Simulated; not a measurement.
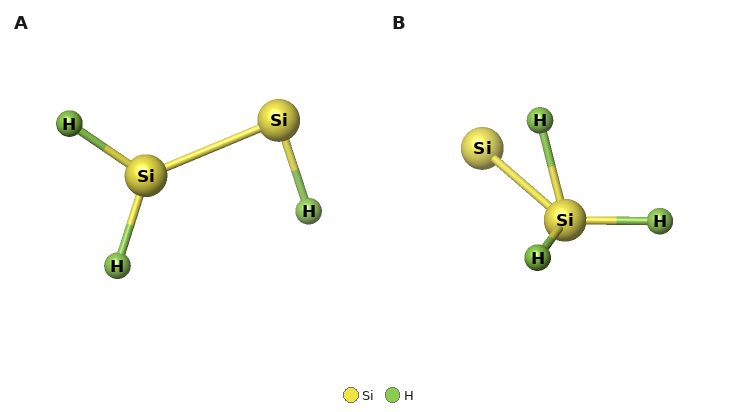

2 stationary structures of one formula. Charge 0, doublet. Geometries: PBE0-D4/def2-TZVP. Electronic energies: UHF-CCSD(T) (frozen core)/def2-TZVPP, without zero-point energy. No frequency run is at hand to confirm each as a minimum.

> Which is lowest in energy, and by how much?

B is lowest (Cs); A lies 1.9 kJ/mol above it (Cs).

Give E(B) − E(A) in kJ/mol at these levels too: PBE0-D4/def2-TZVP; ωB97M-V/def2-TZVPP; B3LYP-D4/def2-TZVPP; PBE0-D4/def2-TZVPP; UHF-CCSD(T) (frozen core)/def2-TZVPP; PBE-D4/def2-TZVPP; r2SCAN-D4/def2-TZVPP.

| level | E(B) − E(A) (kJ/mol) |
| --- | --- |
| PBE0-D4/def2-TZVP | −2.4 |
| ωB97M-V/def2-TZVPP | +0.2 |
| B3LYP-D4/def2-TZVPP | +5.2 |
| PBE0-D4/def2-TZVPP | −2.6 |
| UHF-CCSD(T) (frozen core)/def2-TZVPP | −1.9 |
| PBE-D4/def2-TZVPP | −2.4 |
| r2SCAN-D4/def2-TZVPP | −3.6 |

Timing: 14 timed runs behind this (inputs of 5 atoms) took 1.8 to 15 s of wall time each (median 4.3 s), on 2 threads of Arm Neoverse V2. The hosts were shared with other jobs. The program was a development build.
